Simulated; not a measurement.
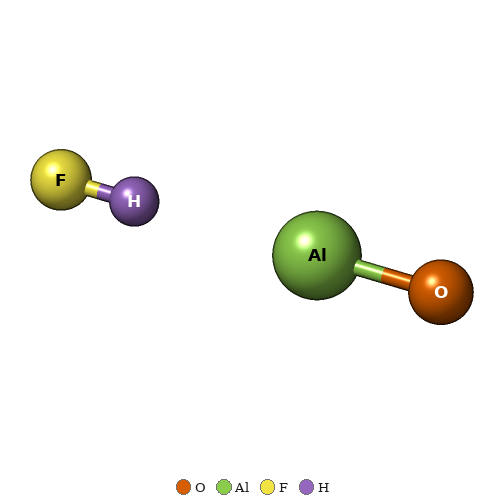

Charge −1, singlet. The computed structure is the end point of a PBE0-D4/def2-TZVPD optimisation. No frequency run is at hand to confirm it as a minimum. Level of theory: RKS PBE0-D4/def2-TZVPPD.

Estimate the HOMO energy (Kohn–Sham orbital).

Answer. −1.36 eV.

The PBE0-D4/def2-TZVPPD run behind this (4 atoms in its input) took 1.4 s of wall time on 2 threads of Intel Xeon 6975P-C. The host was shared with other jobs. The program was a development build.
